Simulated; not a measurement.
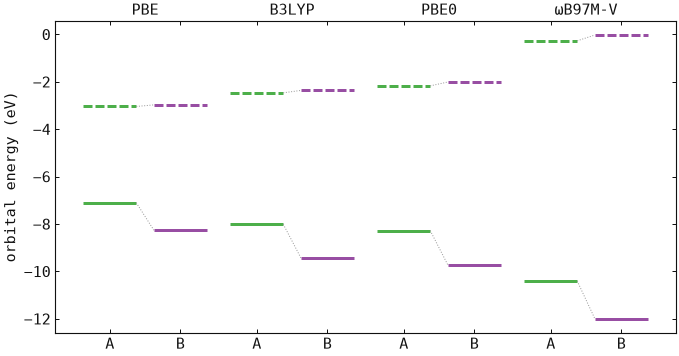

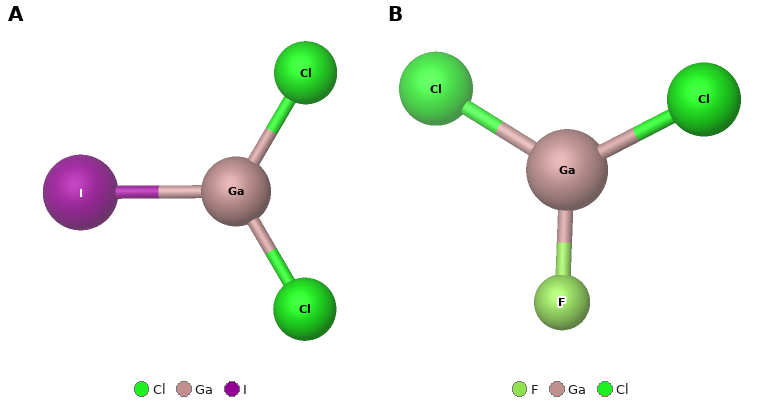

One change: A, GaICl₂ (SMILES [Cl][Ga]([Cl])[I]), becomes B, GaCl₂F (SMILES [F][Ga]([Cl])[Cl]). I on Ga is replaced by F. HOMO (solid) and LUMO (dashed) computed in def2-TZVPP at PBE0-D4/def2-TZVP geometries, both minima by their frequencies, gas phase.

**What does the change do to HOMO and LUMO?**

PBE: the HOMO falls by 1.16 eV, the LUMO rises by 0.07 eV, and the separation goes from 4.06 to 5.29 eV. B3LYP: the HOMO falls by 1.42 eV, the LUMO rises by 0.10 eV, and the separation goes from 5.54 to 7.07 eV. PBE0: the HOMO falls by 1.45 eV, the LUMO rises by 0.16 eV, and the separation goes from 6.11 to 7.72 eV. ωB97M-V: the HOMO falls by 1.59 eV, the LUMO rises by 0.24 eV, and the separation goes from 10.14 to 11.97 eV.

**Do the functionals agree on the effect?**

They agree on the direction for both levels; the HOMO shift lies between −1.59 and −1.16 eV and the LUMO shift between 0.07 and 0.24 eV, while the separations themselves differ by up to 6.7 eV between functionals.

Known limits of this run: core potentials past krypton; spin-orbit coupling is left out, and with I it can shift these values.
